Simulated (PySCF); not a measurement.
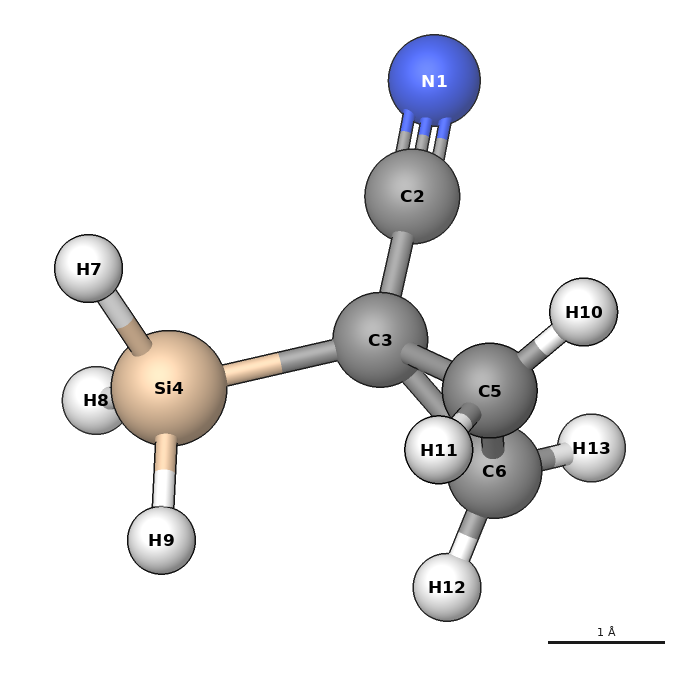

Atoms carry their numbers in the input. Computed geometry: PBE0-D3(BJ)/def2-SVP optimisation. No frequency run is at hand to confirm it as a minimum.

Q: Describe the coordination of atom 2.

A: C2 has 2 neighbours (N1 at 1.16, C3 at 1.44 Å); the arrangement is linear.

Q: Describe the coordination of atom 4.

A: Si4 has 4 neighbours (C3 at 1.89, H7 at 1.49, H8 at 1.49, H9 at 1.49 Å); the arrangement is tetrahedral.

Q: What is the dihedral angle C2–C3–C5–C6?

A: 107° in size, that is anticlinal.

The PBE0-D3(BJ)/def2-SVP geometry optimisation behind this (13 atoms in its input) took 20 s of wall time on one thread of Arm Neoverse V2, with a peak memory of 0.49 GiB. The host was shared with other jobs.
